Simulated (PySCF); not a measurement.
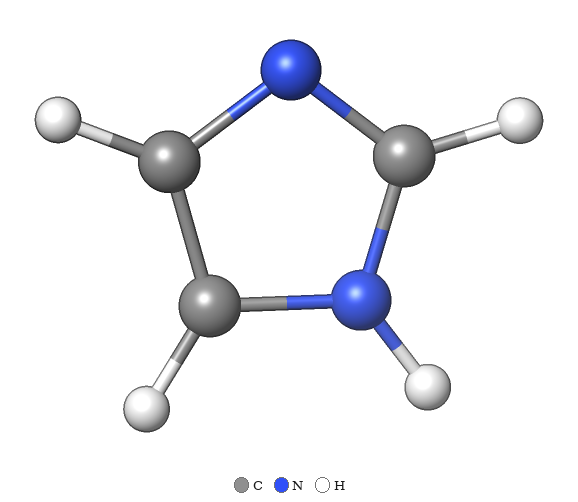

The picture shows a molecular structure as a ball-and-stick model. Every bond is drawn as one stick, whatever its order.

**What is the molecular formula?**

C₃H₄N₂, 9 atoms: 3 carbon, 4 hydrogen and 2 nitrogen.

**What is its SMILES?**

c1c[nH]cn1

More results for the same structure follow; atom numbers are the same in all pictures, views and colours differ. Computed geometry: PBE0-D3(BJ)/def2-SVP optimisation. No frequency run is at hand to confirm it as a minimum.

Shape

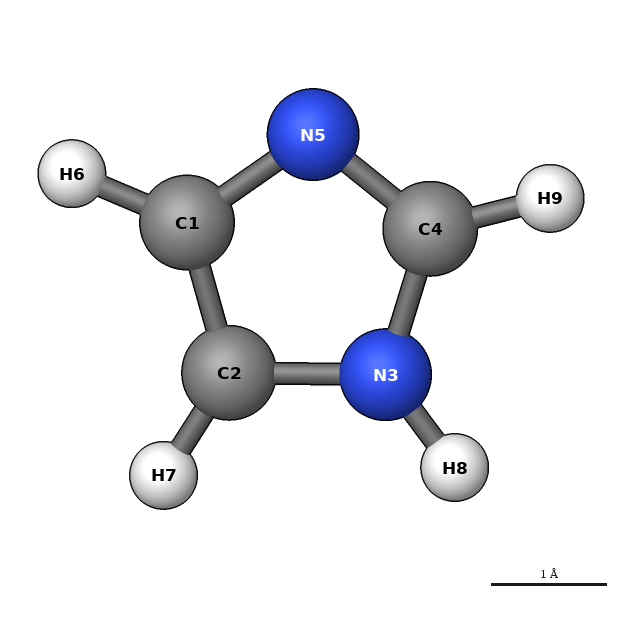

Numbered structure. No frequency run is at hand to confirm it as a minimum.

**Describe the coordination of atom 5.**

N5 has 2 neighbours (C1 at 1.37, C4 at 1.31 Å); the arrangement is bent.

**Describe the coordination of atom 3.**

N3 has 3 neighbours (C2 at 1.37, C4 at 1.36, H8 at 1.01 Å); the arrangement is trigonal planar.

**Describe the coordination of atom 4.**

C4 has 3 neighbours (N3 at 1.36, N5 at 1.31, H9 at 1.09 Å); the arrangement is trigonal planar.

**How are the neighbours of atom 2 arranged?**

C2 has 3 neighbours (C1 at 1.37, N3 at 1.37, H7 at 1.09 Å); the arrangement is trigonal planar.

**What is the dihedral angle N3–C4–N5–C1?**

0° in size, that is syn (eclipsed).

Excitation

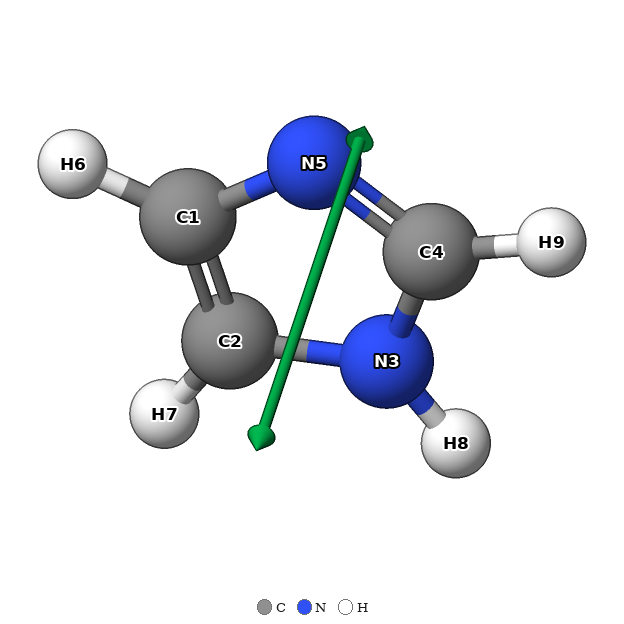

The double arrow shows the direction of the transition dipole to excited singlet state 3 (its length means nothing). No frequency run is at hand to confirm it as a minimum. Level of theory: TDDFT HF/def2-SVPD, vertical, gas phase, core orbitals frozen in the response (PySCF 2.14.0).

**How is the transition polarised?**

Normal to the molecular plane.

**Where does the transition lie, and how strong is it?**

7.53 eV (165 nm), oscillator strength 0.043, mainly HOMO → LUMO+1 (weight 0.73); transition dipole 1.23 D.

Spin–spin coupling

No frequency run is at hand to confirm it as a minimum. Level of theory: B3LYP/6-31G* indirect spin-spin coupling, non-relativistic, gas phase (PySCF 2.14.0). Isotopes: 13C, 1H, 15N.

Give the spin–spin coupling constants of these pairs, with the number of bonds between them: C2/N3, N3/H8, C4/N5, C1/C4, C1/H7, C2/H8, N3/H9, C4/H8, N5/H6, C1/H9, C2/H9, C4/H6, C4/H7.

```csv
pair,bonds apart,J (Hz)
"C2, N3",1,−22.6
"N3, H8",1,−87.8
"C4, N5",1,−7.3
"C1, C4",2,−6.4
"C1, H7",2,5.0
"C2, H8",2,4.4
"N3, H9",2,−8.1
"C4, H8",2,4.1
"N5, H6",2,−9.4
"C1, H9",3,10.2
"C2, H9",3,1.9
"C4, H6",3,10.9
"C4, H7",3,5.2
```

Polarisability

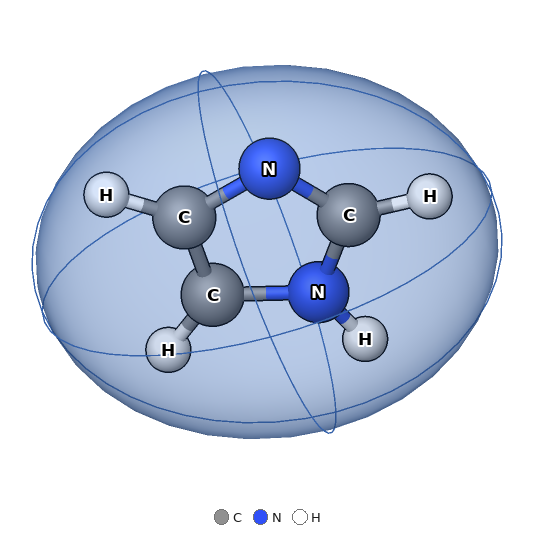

The ellipsoid shows the static dipole polarisability: its half-axes are proportional to the principal values. No frequency run is at hand to confirm it as a minimum. Level of theory: B3LYP/def2-SVPD (PySCF 2.14.0).

**Give the principal values, the mean and the anisotropy.**

Principal values 31.5, 53.5, 56.8 bohr³; mean 47.2 bohr³ (7.00 Å³); anisotropy 23.8 bohr³, so the longest axis is 1.80 times the shortest.

Wall-clock times with 9 atoms in the input: TDDFT HF/def2-SVPD, 4.8 s; B3LYP/6-31G* indirect spin-spin coupling, 6.8 s; PBE0-D3(BJ)/def2-SVP geometry optimisation, 26 s; TDDFT B3LYP/def2-SVPD, 29 s. They ran on one thread of Intel Xeon Platinum 8375C. This isn't a like-for-like benchmark. The hosts were shared with other jobs.
